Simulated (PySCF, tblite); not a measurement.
# C5H10B2F2S: geometry, infrared bands and NMR shifts

What infrared bands and NMR shifts should C5H10B2F2S (`B/C(=C/SC)CCB(F)F`) show?

Programs: tblite 0.8.0 and PySCF 2.14.0, with density-fitted response routines of our own. Each step states its level of theory. These are calculated values for one molecule in the gas phase, unless marked as measured. Atoms count from 0, in the outputs and in this text.

## Step 1: Starting geometry

20 atoms, charge 0, multiplicity 1; geometry from: force field or distance geometry start.

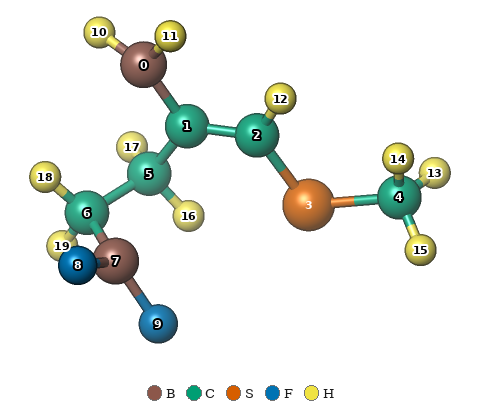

As it starts; boron brown, carbon teal, sulfur orange, fluorine blue, hydrogen yellow, atoms numbered.

## Step 2: Relaxing the molecule with GFN2-xTB

Job settings and geometry (Å):

```
{"job": {"kind": "relax", "xc": "GFN2-xTB", "basis": "xTB"}, "charge": 0, "multiplicity": 1}
B      0.009900     2.329400     0.705300
C      0.155400     0.969000    -0.043800
C      1.195200     0.152200     0.231700
S      1.396600    -1.409900    -0.610300
C      2.925700    -2.166300    -0.016100
C     -0.885100     0.610200    -1.040600
C     -2.267700     0.524400    -0.487100
B     -2.274500    -0.592500     0.642000
F     -2.951400    -0.380600     1.914000
F     -2.161600    -1.983500     0.201100
H     -0.396000     3.296800     0.150600
H      0.692200     2.487600     1.650800
H      1.904800     0.486800     0.989400
H      3.741200    -2.056400    -0.778500
H      3.252800    -1.576100     0.867800
H      2.772600    -3.236200     0.254900
H     -0.634200    -0.422700    -1.407500
H     -0.899700     1.250200    -1.919000
H     -2.618200     1.466700    -0.000400
H     -2.963200     0.261700    -1.307400
```

Command:

```console
> OMP_NUM_THREADS=1 python probes_run.py task.json out
```

This one command runs all jobs of the session in turn.

Output:

```text
step      E/eV     max force
  0    -843.51070    3.769
  1    -844.17033    2.385
  2    -844.42486    3.000
  3    -844.53938    0.944
  4    -844.60319    0.477
  5    -844.64341    0.709
  6    -844.66137    0.503
  7    -844.67810    0.277
  8    -844.68935    0.280
  9    -844.69797    0.242
 10    -844.70348    0.186
 11    -844.70881    0.174
 12    -844.71411    0.224
 13    -844.71963    0.204
 14    -844.72523    0.238
 15    -844.73113    0.201
 16    -844.73743    0.226
 17    -844.74374    0.224
 18    -844.74933    0.196
 19    -844.75372    0.165
 20    -844.75689    0.125
 21    -844.75926    0.127
 22    -844.76111    0.118
 23    -844.76265    0.097
 24    -844.76410    0.101
 25    -844.76561    0.101
 26    -844.76728    0.126
 27    -844.76909    0.115
 28    -844.77079    0.103
 29    -844.77232    0.097
 30    -844.77380    0.098
 31    -844.77530    0.117
 32    -844.77663    0.093
 33    -844.77751    0.077
 34    -844.77796    0.055
 35    -844.77825    0.037
 36    -844.77857    0.045
 37    -844.77892    0.061
 38    -844.77927    0.061
 39    -844.77963    0.050
 40    -844.78002    0.053
 41    -844.78047    0.052
 42    -844.78090    0.057
 43    -844.78124    0.047
 44    -844.78152    0.040
 45    -844.78179    0.040
 46    -844.78210    0.039
 47    -844.78241    0.049
 48    -844.78270    0.056
 49    -844.78299    0.054
 50    -844.78331    0.044
 51    -844.78365    0.046
 52    -844.78397    0.036
 53    -844.78427    0.043
 54    -844.78461    0.049
 55    -844.78505    0.066
 56    -844.78559    0.081
 57    -844.78616    0.067
 58    -844.78678    0.067
 59    -844.78753    0.099
 60    -844.78867    0.113
 61    -844.79015    0.132
 62    -844.79190    0.091
 63    -844.79284    0.161
 64    -844.79425    0.103
 65    -844.79612    0.126
 66    -844.79864    0.128
 67    -844.80058    0.080
 68    -844.80132    0.163
 69    -844.80227    0.151
 70    -844.80407    0.074
 71    -844.80564    0.076
 72    -844.80702    0.096
 73    -844.80778    0.079
 74    -844.80839    0.087
 75    -844.80906    0.052
 76    -844.80977    0.040
 77    -844.81043    0.058
 78    -844.81080    0.052
 79    -844.81135    0.071
 80    -844.81191    0.063
 81    -844.81234    0.060
 82    -844.81274    0.048
 83    -844.81324    0.067
 84    -844.81408    0.090
 85    -844.81504    0.080
 86    -844.81627    0.072
 87    -844.81736    0.063
 88    -844.81775    0.069
 89    -844.81607    0.216
 90    -844.81831    0.035
 91    -844.81844    0.033
 92    -844.81879    0.023
 93    -844.81886    0.022
 94    -844.81899    0.019
 95    -844.81907    0.021
 96    -844.81918    0.018
 97    -844.81925    0.018
 98    -844.81933    0.027
 99    -844.81941    0.034
100    -844.81952    0.032
101    -844.81963    0.021
102    -844.81972    0.020
103    -844.81978    0.019
104    -844.81984    0.022
105    -844.81990    0.020
106    -844.81994    0.013
107    -844.81996    0.006
```

The steps of the relaxation: (not every step is listed)

```tsv
step	energy from step 0 (eV)	largest force (eV/Å)
0	0.0000	3.7690
1	-0.6596	2.3849
2	-0.9142	2.9999
3	-1.0287	0.9444
4	-1.0925	0.4770
5	-1.1327	0.7094
6	-1.1507	0.5028
7	-1.1674	0.2775
8	-1.1786	0.2798
17	-1.2330	0.2240
26	-1.2566	0.1256
35	-1.2675	0.0371
44	-1.2708	0.0399
53	-1.2736	0.0433
62	-1.2812	0.0913
71	-1.2949	0.0758
80	-1.3012	0.0627
89	-1.3054	0.2162
98	-1.3086	0.0265
102	-1.3090	0.0197
103	-1.3091	0.0191
104	-1.3091	0.0225
105	-1.3092	0.0198
106	-1.3092	0.0134
107	-1.3093	0.0064
```

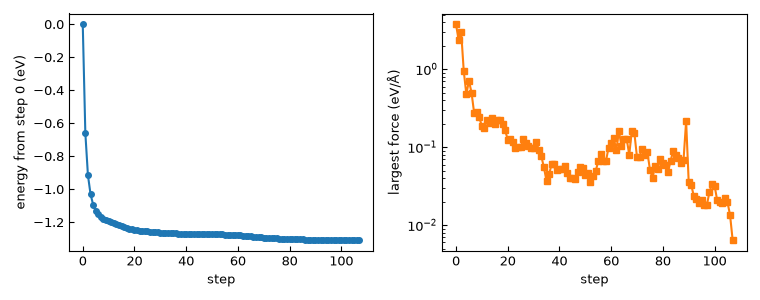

Energy and force, step by step.

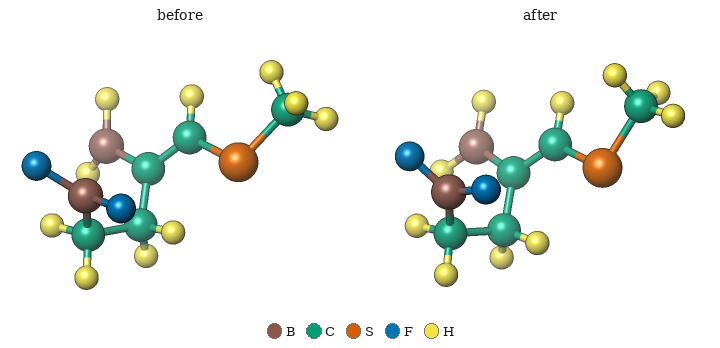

Before and after, at one scale.

Distances of close pairs at the start and the end, largest changes first:

```tsv
bond	before (Å)	after (Å)	change (Å)
B7–F9	1.464	1.318	-0.146
B7–F8	1.456	1.320	-0.136
C5–C6	1.492	1.544	+0.053
C2–S3	1.786	1.739	-0.047
C4–H13	1.122	1.086	-0.036
C5–H16	1.124	1.093	-0.032
C4–H15	1.114	1.085	-0.029
B0–C1	1.560	1.533	-0.027
```

The final coordinates are the input of the step that follows.

## Step 3: Vibrational analysis with GFN2-xTB

Job settings and geometry (Å):

```
{"job": {"kind": "ir", "xc": "GFN2-xTB", "basis": "xTB"}, "charge": 0, "multiplicity": 1}
B      0.167427     2.296818     0.579741
C      0.169148     0.967637    -0.183251
C      1.147654     0.067946     0.047145
S      1.343155    -1.463764    -0.753058
C      2.778546    -2.103982     0.160888
C     -0.918258     0.635471    -1.177117
C     -2.273670     0.472467    -0.455067
B     -2.209934    -0.605491     0.697370
F     -2.565825    -0.353126     1.943690
F     -1.803064    -1.845737     0.517899
H     -0.639432     3.111598     0.351282
H      0.998822     2.511213     1.374907
H      1.920496     0.268478     0.773410
H      3.620694    -1.428934     0.040033
H      2.518102    -2.216657     1.209121
H      3.015561    -3.072146    -0.267712
H     -0.674937    -0.291172    -1.702538
H     -1.003474     1.438299    -1.911874
H     -2.575786     1.437779    -0.048988
H     -3.020375     0.183983    -1.198919
```

Output:

```text
mode    cm-1     km/mol
  1     -18.6      0.21
  2      28.1      0.53
  3      39.3      2.35
  4      68.4      1.66
  5     113.5      1.80
  6     125.2      0.12
  7     170.0      0.98
  8     182.8      0.73
  9     229.6      2.25
 10     260.1      1.08
 11     308.5      1.46
 12     313.3      1.71
 13     329.3      1.12
 14     426.3     24.01
 15     469.9      3.49
 16     499.8     47.49
 17     573.8     20.21
 18     731.0     13.08
 19     731.5      0.25
 20     757.1     38.47
 21     784.8     44.00
 22     800.9     51.75
 23     822.9    103.66
 24     858.2     11.20
 25     903.0     11.10
 26     939.2      1.70
 27     959.2     13.54
 28     970.0     20.87
 29    1042.9      1.30
 30    1090.7      7.11
 31    1152.0     25.82
 32    1165.0      5.44
 33    1235.2    121.36
 34    1237.0    156.77
 35    1275.8    143.99
 36    1296.7    271.05
 37    1313.0    145.04
 38    1315.5      8.01
 39    1322.3     14.00
 40    1444.5     11.16
 41    1451.8      7.14
 42    1454.9     10.38
 43    1474.3      2.85
 44    1567.0    297.91
 45    2632.8    176.74
 46    2664.0    145.16
 47    2965.6     25.06
 48    2968.0     28.89
 49    2977.7     30.69
 50    3013.4     21.41
 51    3031.1      3.89
 52    3038.8      6.97
 53    3064.5      0.78
 54    3071.4     13.75
```

Which atoms move in the most intense modes:

```tsv
cm⁻¹	km/mol	atoms
1235	121.4	B7 30 %, H12 27 %
1237	156.8	B7 21 %, H12 21 %, H11 12 %, H10 10 %
1276	144.0	B7 60 %, F9 17 %
1297	271.1	C1 36 %, H12 17 %, H16 11 %, B0 11 %
1313	145.0	H18 34 %, C6 19 %, B7 17 %, H16 17 %
1567	297.9	C1 55 %, C2 41 %
2633	176.7	H11 62 %, H10 33 %
2664	145.2	H10 59 %, H11 30 %, B0 11 %
```

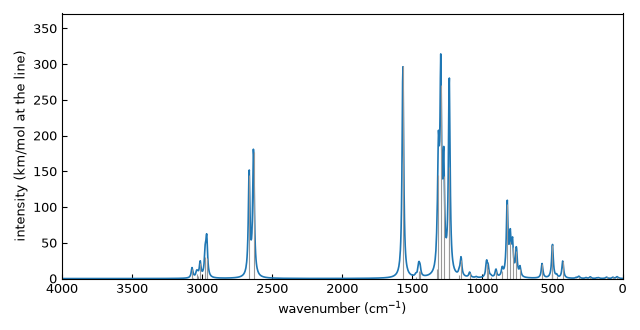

The infrared spectrum from these modes, unscaled. Lines are broadened to a width of 14 cm⁻¹ (Lorentzian).

## Step 4: Nuclear shieldings: PBE0/pcSseg-1

Same as in step 3 but for these lines:

```diff
@@ -1,2 +1,2 @@
-{"job": {"kind": "ir", "xc": "GFN2-xTB", "basis": "xTB"}, "charge": 0, "multiplicity": 1}
+{"job": {"kind": "nmr", "xc": "PBE0", "basis": "pcSseg-1"}, "charge": 0, "multiplicity": 1}
 B      0.167427     2.296818     0.579741
```

Level: GIAO PBE0/pcSseg-1 NMR shielding, non-relativistic, gas phase.

Output:

```text
coarse grid: 17600 points
cycle   1  E = -843.3583106888  dE =  1.059e+00  |g| = 6.937e-01  |ddm| = 3.995e+00
cycle   2  E = -843.2854931649  dE =  7.282e-02  |g| = 9.587e-01  |ddm| = 1.133e+00
cycle   3  E = -843.4504779080  dE = -1.650e-01  |g| = 1.142e-01  |ddm| = 7.425e-01
cycle   4  E = -843.4532313418  dE = -2.753e-03  |g| = 5.354e-02  |ddm| = 1.516e-01
cycle   5  E = -843.4539242940  dE = -6.930e-04  |g| = 1.397e-02  |ddm| = 5.810e-02
cycle   6  E = -843.4539684436  dE = -4.415e-05  |g| = 3.285e-03  |ddm| = 1.376e-02
cycle   7  E = -843.4539709366  dE = -2.493e-06  |g| = 7.461e-04  |ddm| = 3.419e-03
final grid: 167136 points
cycle   8  E = -843.5224518013  dE = -7.868e-05  |g| = 1.013e-02  |ddm| = 4.425e-02
cycle   9  E = -843.5224344849  dE =  1.732e-05  |g| = 1.282e-02  |ddm| = 2.130e-02
cycle  10  E = -843.5224772142  dE = -4.273e-05  |g| = 1.476e-03  |ddm| = 1.399e-02
cycle  11  E = -843.5224777811  dE = -5.669e-07  |g| = 4.001e-04  |ddm| = 2.161e-03
cycle  12  E = -843.5224778187  dE = -3.758e-08  |g| = 1.431e-04  |ddm| = 5.010e-04
cycle  13  E = -843.5224778236  dE = -4.854e-09  |g| = 5.559e-05  |ddm| = 1.751e-04
cycle  14  E = -843.5224778243  dE = -7.574e-10  |g| = 9.100e-06  |ddm| = 5.641e-05
converged SCF energy = -843.5224778243

GIAO shielding tensors (ppm)
atom      isotropic    diamagn.    paramagn.     s11        s22        s33       span
  0 B       34.874     195.189    -160.315    -10.702     -7.837    123.161    133.862
  1 C       30.634     259.093    -228.459    -68.859    -15.318    176.079    244.938
  2 C        7.256     262.170    -254.914    -86.121      3.182    104.707    190.828
  3 S      445.424    1059.362    -613.938    262.231    471.180    602.862    340.631
  4 C      165.102     251.544     -86.442    145.303    161.375    188.629     43.326
  5 C      154.411     249.261     -94.851    146.742    153.842    162.648     15.906
  6 C      169.535     254.320     -84.786    158.388    167.162    183.055     24.666
  7 B       71.890     192.060    -120.170     43.918     81.192     90.561     46.643
  8 F      227.547     466.693    -239.146     41.325    286.862    354.454    313.130
  9 F      241.152     470.820    -229.668     54.264    290.432    378.761    324.496
 10 H       25.064      31.914      -6.850     18.999     26.696     29.498     10.499
 11 H       25.393      31.718      -6.326     19.777     27.671     28.729      8.952
 12 H       24.340      36.210     -11.870     20.930     22.601     29.489      8.559
 13 H       29.182      29.470      -0.288     24.107     27.066     36.373     12.265
 14 H       29.120      30.758      -1.638     23.759     27.716     35.886     12.128
 15 H       29.513      28.479       1.034     24.632     26.695     37.214     12.582
 16 H       29.036      33.403      -4.366     24.651     28.835     33.623      8.973
 17 H       29.063      31.561      -2.497     24.907     26.847     35.436     10.529
 18 H       30.204      31.567      -1.363     26.276     28.586     35.750      9.474
 19 H       30.469      28.645       1.824     26.481     27.384     37.542     11.061
```

It took 54 s on 1 thread of Arm Neoverse V1, shared host; peak memory 1 GiB.

Shifts follow as δ = σ(reference) − σ, with reference shieldings (ppm) from runs at the same level and on the same kind of geometry: 1H TMS 31.72, 13C TMS 186.9, 19F CFCl3 170.9, 11B BF3·OEt2 100.1, 33S CS2 504. The references are single molecules in the gas phase, so shifts against H2O, NH3, PH3, H3PO4 or CFCl3 are not on the usual liquid scales and can be off by tens of ppm. Atoms listed in one row are averaged.

```tsv
atoms	environment	σ (ppm)	δ (ppm)	δ scaled to CDCl3
C2	alkene CH	7.3	179.7	169.0
C1	fully substituted alkene carbon	30.6	156.3	150.6
C5	allylic sp3 CH2	154.4	32.5	29.8
C4	methyl carbon bonded to S	165.1	21.8	15.0
C6	sp3 CH2 bonded to B	169.5	17.4	15.1
H12	hydrogen on an alkene CH	24.34	7.38	7.06
H10, H11	hydrogen on a boron bonded to C	25.23	6.49	–
H16, H17	hydrogen on an allylic sp3 CH2	29.05	2.67	2.62
H13, H14, H15	hydrogen on a methyl carbon bonded to S	29.27	2.45	2.41
H18, H19	hydrogen on an sp3 CH2 bonded to B	30.34	1.38	1.41
B0	boron bonded to C, 2 H	34.9	65.2	–
B7	boron bonded to C, 2 F	71.9	28.2	–
S3	sulfide sulfur	445	58	–
F8, F9	fluorine bonded to B	234.3	-63.4	–
```

The scaled column applies a straight-line fit of computed shieldings to shifts measured in CDCl3, with any fitted terms for Cl, Br or S neighbours, and one for carbons that bear F (root-mean-square error 0.16 ppm for H, 1.9 ppm for C).

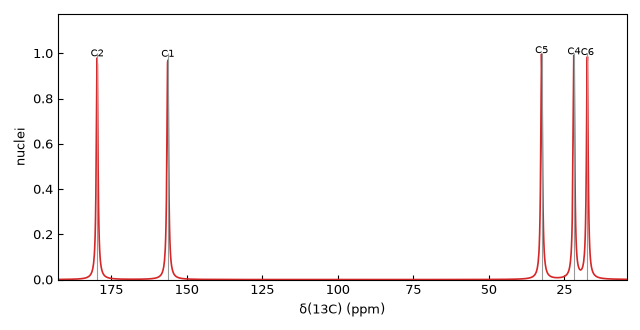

13C lines at the computed shifts, without couplings. Lines are broadened to a width of 0.65 ppm (Lorentzian).

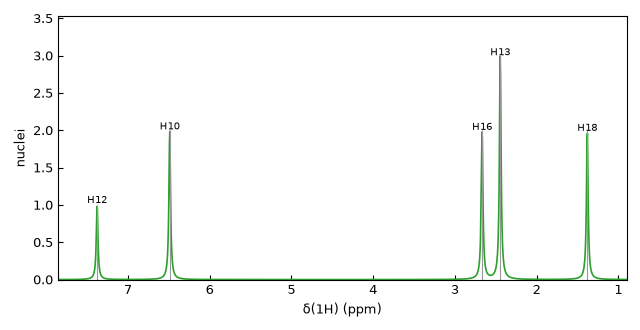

1H lines at the computed shifts, without couplings. Lines are broadened to a width of 0.02 ppm (Lorentzian).

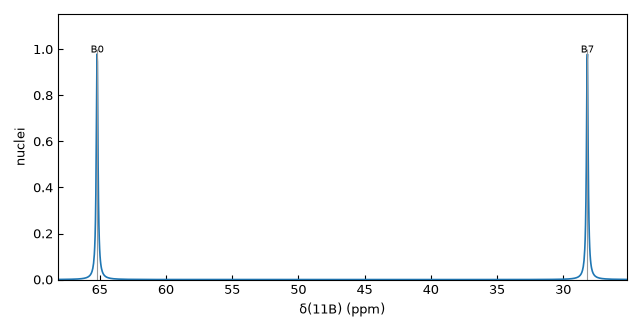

11B lines at the computed shifts, without couplings. Lines are broadened to a width of 0.15 ppm (Lorentzian).

Charges from the same density, by scheme (e):

```tsv
atoms	Mulliken	IAO	Hirshfeld	ESP fit
B0	0.19	-0.04	0.10	0.27
C1	-0.44	-0.15	-0.09	-0.27
C2	-0.17	-0.20	-0.03	-0.14
S3	0.08	0.22	0.08	-0.01
C4	-0.38	-0.51	-0.11	-0.45
C5	-0.14	-0.24	-0.07	0.19
C6	-0.48	-0.45	-0.15	-0.35
B7	0.78	0.73	0.31	0.72
F8, F9	-0.29	-0.31	-0.14	-0.30
```

ESP fit charges:

B0 0.27; C1 -0.27; C2 -0.14; S3 -0.01; C4 -0.45; C5 0.19; C6 -0.35; B7 0.72; F8 -0.31; F9 -0.30; H10 -0.11; H11 -0.14; H12 0.20; H13 0.15; H14 0.17; H15 0.21; H16 -0.03; H17 0.03; H18 0.07; H19 0.08

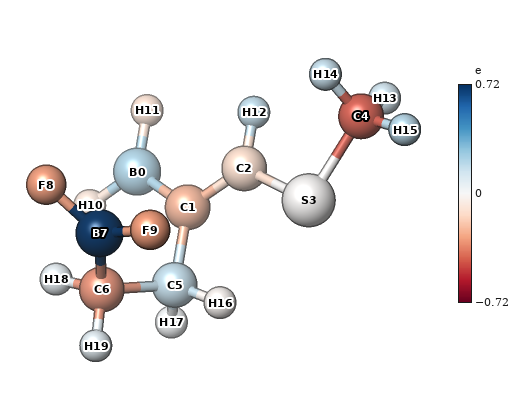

ESP fit charges, as colours on the atoms.

Mayer bond orders: B0–C1 1.08, C1–C2 1.70, C2–S3 1.12, S3–C4 0.99, C1–C5 1.02, C5–C6 1.02, C6–B7 0.98, B7–F8 1.12, B7–F9 1.12.

## Step 5: What came out

```
                                                                 quantity                               value
                                strongest single infrared mode (GFN2-xTB)               1567 cm⁻¹, 298 km/mol
                                             zero-point energy (GFN2-xTB)                       91.0 kcal/mol
                                   13C shifts against TMS (PBE0/pcSseg-1)  179.7, 156.3, 32.5, 21.8, 17.4 ppm
   1H shifts against TMS (PBE0/pcSseg-1, means over atoms taken as alike)    7.38, 6.49, 2.67, 2.45, 1.38 ppm
                              11B shifts against BF3·OEt2 (PBE0/pcSseg-1)                      65.2, 28.2 ppm
                                   33S shifts against CS2 (PBE0/pcSseg-1)                              58 ppm
19F shifts against CFCl3 (PBE0/pcSseg-1, means over atoms taken as alike)                           -63.4 ppm
```

Over 107 steps the energy fell by 1.309 eV; of the close pairs, B7–F9 changed most, 1.464 to 1.318 Å. The lowest mode is slightly imaginary (19i cm⁻¹), a soft motion within the noise of the Hessian, so the minimum is not strictly shown. The strongest single mode, at 1567 cm⁻¹, moves mainly C1 and C2. GFN2-xTB is a fitted tight-binding method: band positions and strengths are rough. Its intensities can rank the bands wrongly. The most deshielded hydrogen is H12 (hydrogen on an alkene CH), at 7.38 ppm: olefinic region. At PBE0/pcSseg-1: The widest tensor belongs to S3: span 341 ppm, with a paramagnetic part of -614 ppm.
